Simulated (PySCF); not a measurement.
The calculation's input:

```
{"job": {"kind": "epr", "basis": "pcH-1"}, "charge": 0, "multiplicity": 2}
O      2.104303    -0.765556    -0.289438
C      0.824719    -0.324105    -0.121943
C     -0.209446    -1.229165    -0.342944
C     -1.528615    -0.821180    -0.183974
C     -1.748910     0.472723     0.189042
C     -0.772123     1.394834     0.417617
C      0.549115     0.984220     0.257537
H      2.723012    -0.049141    -0.103561
H      0.030251    -2.239097    -0.636868
H     -2.335897    -1.516922    -0.352402
H     -0.993246     2.409169     0.712494
H      1.358035     1.683535     0.428413
```

Command:

```sh
OMP_NUM_THREADS=1 python probes_run.py task.json out
```

Geometry: GFN2-xTB.

Theory: PySCF, UKS B3LYP, pcH-1 on C H O, non-relativistic, mean-field spin-orbit, GIAO.

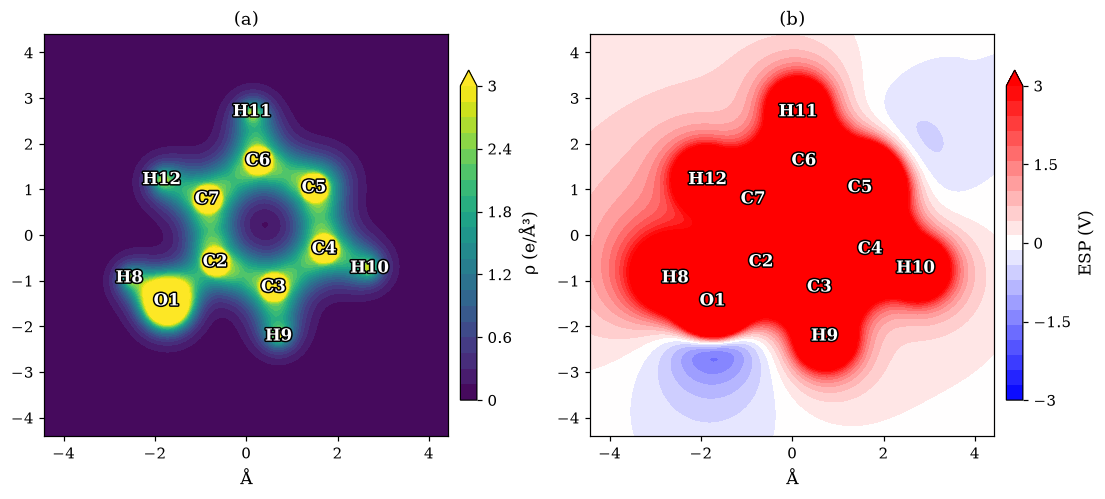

C6H5O (SMILES Oc1cc[c]cc1) (doublet). (a) electron density; (b) molecular electrostatic potential on the molecular plane.

### Read the bonding off the picture.

Atoms in the plane: O, C and H. C–C (1.36 Å): the density is about 2.2 e/Å³ at the midpoint. C–O (1.36 Å): the density is about 2.3 e/Å³ at the midpoint, with its minimum of 2 e/Å³ about 0.5 Å from C. O–H (0.96 Å): ρ is about 3.7 e/Å³ halfway. C–H (1.08 Å): ρ is about 2.1 e/Å³ halfway. Outside the dense part of the molecule the potential is most negative (−1.6 V) near O1.

The PySCF run behind this (12 atoms in its input) took 39 s (wall time) on one thread of Arm Neoverse V1, with a peak memory of 0.89 GiB. The host was shared, so the time is rough.
